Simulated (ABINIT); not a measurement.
# How the atoms of MgH₂ vibrate

MgH₂ (space group P3̄m1, No. 164). The arrows show how the atoms move in one of the vibrations at the zone centre; half a period later all arrows turn round. Modes computed with LDA in ABINIT, at the computed lattice constants.

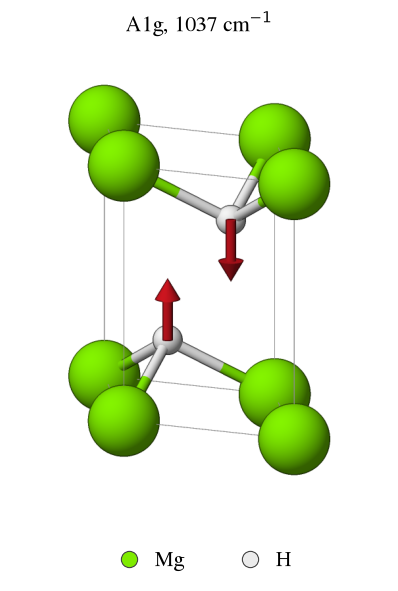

The A1g mode at 1037 cm⁻¹: only H atoms move.

The structure was drawn up for calculations; no measured crystal of this kind stands behind it.

Wall times in the study that this comes from, which may hold more runs than are used here (ABINIT, LDA, MgH2, 3 atoms, k-mesh 9×9×6, cutoff 38 Ha), on shared hosts:

| run | hardware | wall time |
| --- | --- | --- |
| single point | 4 MPI ranks of Intel Xeon 6975P-C (Granite Rapids) | 4.4 s |
| zone-centre linear response | 4 MPI ranks of Intel Xeon 6975P-C (Granite Rapids) | 61 s |
| zone-centre analysis | 1 thread of Intel Xeon 6975P-C (Granite Rapids) | 0.6 s |

Each time is that of one step. Some steps read the files of earlier runs, which need not all be listed here.
